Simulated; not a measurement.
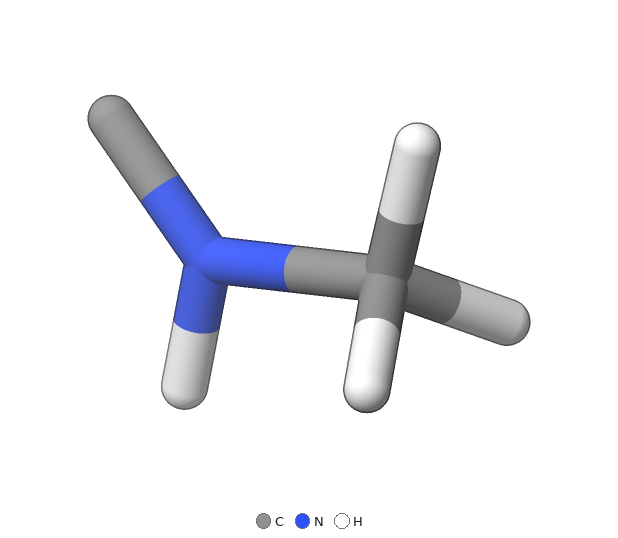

The picture shows the input geometry.

The calculation was set up as follows.

```yaml
crystal:
  periodic: [false, false, false]
  atoms:
    - {symbol: C, position_ang: [-0.531378, 0.337439, -0.175326]}
    - {symbol: C, position_ang: [1.017567, -0.756395, 1.442119]}
    - {symbol: N, position_ang: [0.706333, -0.454053, 0.289572]}
    - {symbol: H, position_ang: [-1.139037, -0.263991, -0.870196]}
    - {symbol: H, position_ang: [-0.229835, 1.245494, -0.721508]}
    - {symbol: H, position_ang: [-1.139314, 0.618171, 0.691661]}
    - {symbol: H, position_ang: [1.243181, -0.694241, -0.543797]}
basis:
  gaussian: {orbitals: def2-SVPD}
total_charge: -1
hamiltonian: {xc: pbe, dispersion: d4}
relax: {f_tol: 0.03, max_steps: 250}
```

It was started with:

```sh
dft run in.yaml --threads 2 --pin off --events-out ev --progress --plain --max-ram 4352MiB
```

Output (its end):

```
mean field -3618.09229459 eV, -132.9624393953 hartree, gradient 1.0e-5 eV, S^2 0.000000; 1 other end points of the search recorded, 0 dependent functions left out
the calculation of the forces begins
reference -3618.09233120 eV, -132.9624407407 hartree; 12, 12 occupied and 80, 80 virtual orbitals, 769 factors
Total energy: -3618.20410439 eV, -132.9665483297 hartree
Atom 0 at    -0.524566     0.332518    -0.168018 Å, force    -0.000114     0.000212    -0.005135 eV/Å
Atom 1 at     0.992966    -0.747561     1.496134 Å, force    -0.002281     0.001392    -0.002222 eV/Å
Atom 2 at     0.667029    -0.432454     0.309867 Å, force     0.010064    -0.006246     0.005617 eV/Å
Atom 3 at    -1.116834    -0.297821    -0.875811 Å, force     0.000383     0.002019     0.000367 eV/Å
Atom 4 at    -0.188877     1.241566    -0.724819 Å, force    -0.001897    -0.000445    -0.000345 eV/Å
Atom 5 at    -1.129182     0.609685     0.719385 Å, force    -0.005675     0.002967     0.003822 eV/Å
Atom 6 at     1.226980    -0.673509    -0.644213 Å, force    -0.000480     0.000102    -0.002105 eV/Å
Dipole moment:    -0.351464     0.266778    -0.552712 e Å
```

Run time: the run behind this (7 atoms in its input) needed 11 s on 2 threads of Arm Neoverse V1. The host was shared with other jobs. The program was a development build.
